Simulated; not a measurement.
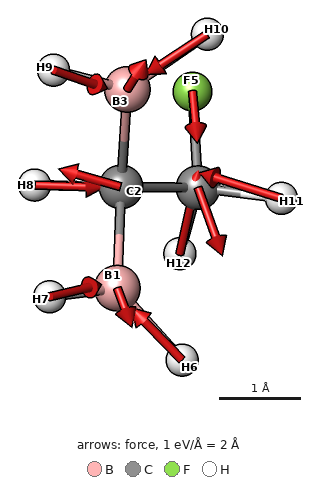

Starting geometry of C2H7B2F with the computed forces as red arrows. A ball-and-stick model, seen from a free direction.

The start comes from PBE-D4/def2-SVP.

Computed with RKS PBE0-D4/def2-TZVP.

Input file:
```yaml
crystal:
  periodic: [false, false, false]
  atoms:
    - {symbol: B, position_ang: [-0.553332, 0.758346, 1.226244]}
    - {symbol: C, position_ang: [-0.254733, 0.092596, -0.151156]}
    - {symbol: B, position_ang: [0.885874, 0.945071, -0.796476]}
    - {symbol: C, position_ang: [-0.093960, -1.416428, -0.183844]}
    - {symbol: F, position_ang: [0.179132, -1.853088, -1.477978]}
    - {symbol: H, position_ang: [-0.512863, 0.103887, 2.254338]}
    - {symbol: H, position_ang: [-0.830359, 1.940320, 1.292907]}
    - {symbol: H, position_ang: [-1.160109, 0.454699, -0.713247]}
    - {symbol: H, position_ang: [0.688041, 2.107445, -1.093572]}
    - {symbol: H, position_ang: [1.994492, 0.471423, -0.962380]}
    - {symbol: H, position_ang: [0.749130, -1.722416, 0.474366]}
    - {symbol: H, position_ang: [-1.014314, -1.937054, 0.164698]}
basis:
  gaussian: {orbitals: def2-TZVP}
hamiltonian: {xc: pbe0, dispersion: d4}
relax: {f_tol: 0.005, max_steps: 150}
```

Command:
```bash
dft run in.yaml --threads 4 --pin off --events-out ev --progress --plain --max-ram 10444MiB
```

### What follows when this structure is relaxed?

It isn't relaxed: the largest force vector, on H12, is 0.63 eV/Å. The final displacements follow the starting forces only in part (cosine between the two patterns 0.31). The energy falls by 1.13 kcal/mol in 10 accepted moves (11 points after the start). The largest force component goes from 0.51 to 0.0034 eV/Å. The line search rejected the trial step at point 9 of the run, counted from 0. The atom that moves furthest after the best rigid fit is H6 (0.11 Å). Largest moves by element: H 0.11 Å, F 0.08 Å, C 0.03 Å, B 0.02 Å. Among the contacts that change: B1–H6 1.219 → 1.198 Å, B1–H7 1.216 → 1.195 Å, C4–H11 1.113 → 1.094 Å, C2–H8 1.126 → 1.111 Å. Bond angles that change, for instance: B3–C2–H8 101.8° → 104.1°. Cost: 31 s on 4 threads of Arm Neoverse V2, with other jobs on the host.
